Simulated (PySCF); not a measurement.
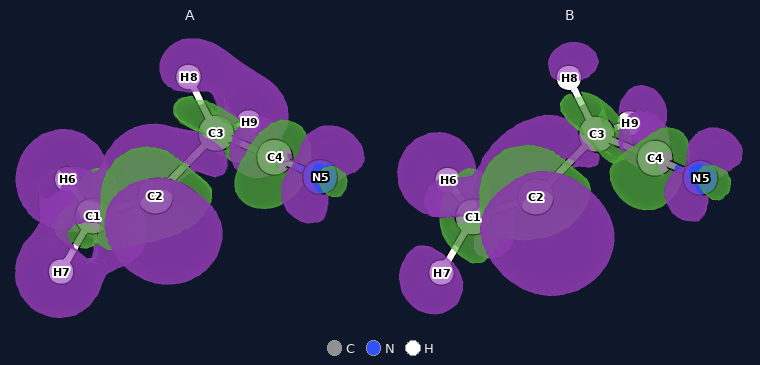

Figure 1: C$_{4}$H$_{4}$N, doublet, SMILES `C=[C]CC#N`. The two Fukui functions at ±0.02 e/Å³ (purple positive, green negative).

PySCF calculation, PBE0/6-31+G*, gas phase; geometry: GFN2-xTB. No frequency check shows the geometry to be a minimum. GFN2-xTB doesn't know the spin state, so this open-shell geometry is rough.

Q: Why do the two look alike?

A: The electron leaves from or enters the same singly occupied orbital. A is f⁻, B is f⁺. f⁻ (Hirshfeld-condensed) is largest on C2 (0.31); the vertical ionisation energy is 9.35 eV (to the singlet cation, which needn't be its lowest state). f⁺ (Hirshfeld-condensed) is largest on C2 (0.31); the vertical electron affinity is 0.52 eV (to the singlet anion, which needn't be its lowest state; the anion's highest orbital has positive energy, so this value and f⁺ depend on the basis).

Run time: the PySCF run behind this (9 atoms in its input) took 28 s of wall time on one thread of AMD EPYC 7R43 (Zen 3). The host was shared with other jobs, which can slow a run.
